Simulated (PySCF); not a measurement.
CH$_{4}$As (SMILES [CH2][AsH2]) (doublet)

```xyz
6

C    -0.8538    0.0141   -0.1171
As    0.8591   -0.0029    0.6557
H    -1.4274    0.9308   -0.0957
H    -1.4605   -0.8793   -0.0624
H     1.4226   -1.1124   -0.1804
H     1.4632    1.0516   -0.2218
```

Geometry: GFN2-xTB.

All numbers below come from UKS B3LYP, def2-TZVP-core on As, pcH-1 on C H, non-relativistic, mean-field spin-orbit, GIAO (PySCF 2.14.0, density-fitted response routines).

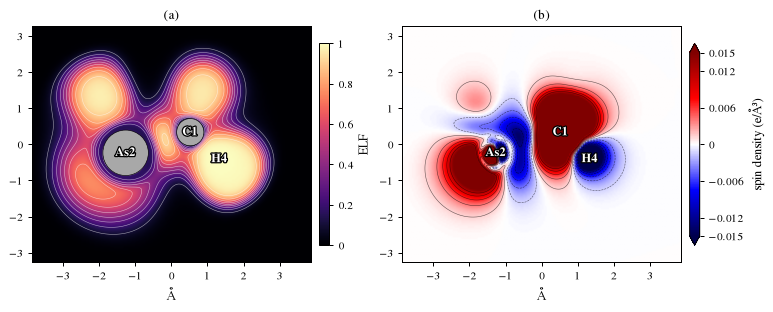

Figure 1. (a) ELF; (b) spin density on the plane of atoms As2, C1 and H4. Grey discs cover the atomic cores in the ELF map.

What do the fields say about this system?

Answer. The section cuts through C, As and H sites.
C–As (1.88 Å): the ELF peaks at about 0.90 between the atoms; a covalent bond.
C–H (1.08 Å): the ELF climbs to about 1 towards the hydrogen, as it does in any bond to H; an ordinary covalent bond to hydrogen.
The unpaired spin (1 electron) lies mostly on C1 (about 0.7) and As2 (about 0.1), in electrons by Hirshfeld's partition.

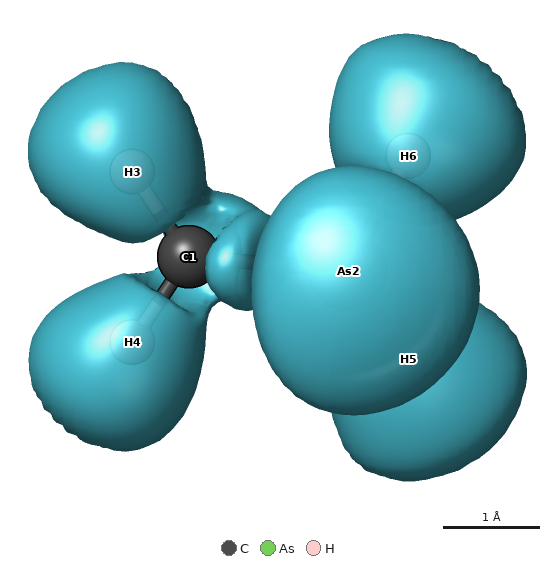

Figure 2. Isosurface of the ELF at 0.75 (cyan), seen at an oblique angle. Only the valence region is drawn (cores and ρ < 0.01 e/Å³ removed).

Identify the bonds, lone pairs and shells in this picture.

Answer. The surface consists of two regions around hydrogen nuclei, one lobe on As, pointing away from the bonds (non-bonding electrons) and one joined region spread over several atoms (C, H), in which their bonds and any lone pairs are merged.

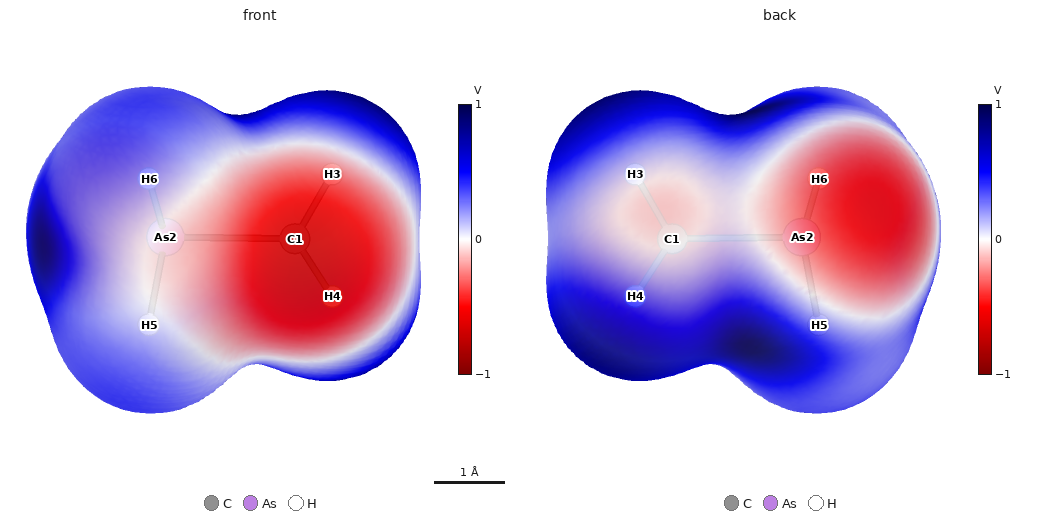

Figure 3. The electrostatic potential painted on the density surface at 0.002 e/bohr³, seen from the front and from behind; the colour scale runs from red (negative) to blue (positive).

Describe the electrostatic potential map.

Answer. The most negative region (about −0.7 V) lies over C1, the most positive (about +0.9 V) over As2.

Time and hardware: the PySCF run behind this (6 atoms in its input) took 36 s on one thread of Arm Neoverse N1, with a peak memory of 0.61 GiB. The host was shared, so the time is rough.
